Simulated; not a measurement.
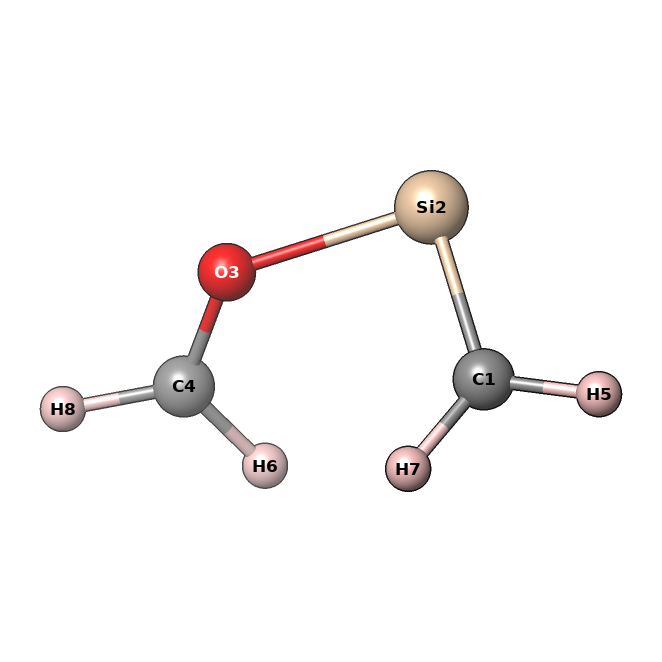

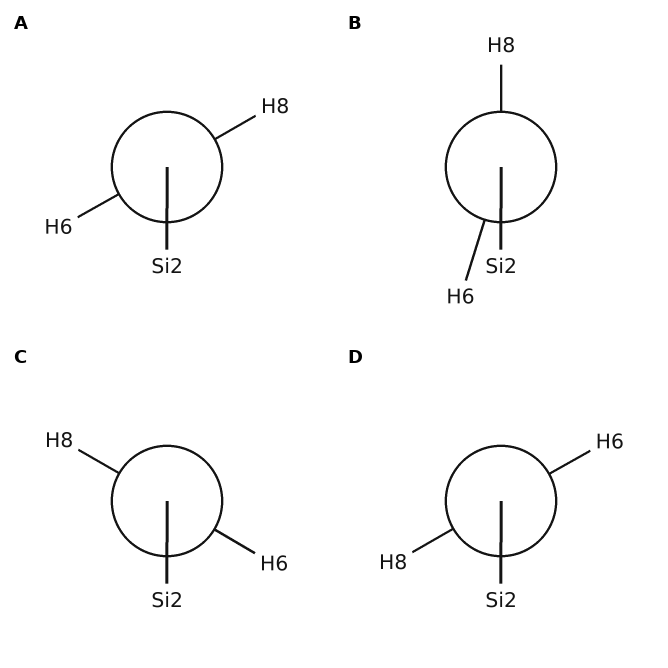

Atoms fade into the background with distance from the viewer. Bonds that would overlap in a projection are set slightly apart. Computed geometry: PBE-D4/def2-SVP optimisation. No frequency run is at hand to confirm it as a minimum.

Which Newman projection shows the view along O3–C4, with O3 in front?

Answer. B. The torsion angle Si2–O3–C4–H6 is 1°, synperiplanar (eclipsed).

Time and hardware: the calculation behind this (8 atoms in its input) took 15 s (wall time) on 2 threads of Intel Xeon 6975P-C. The host was shared with other jobs. The program was a development build.
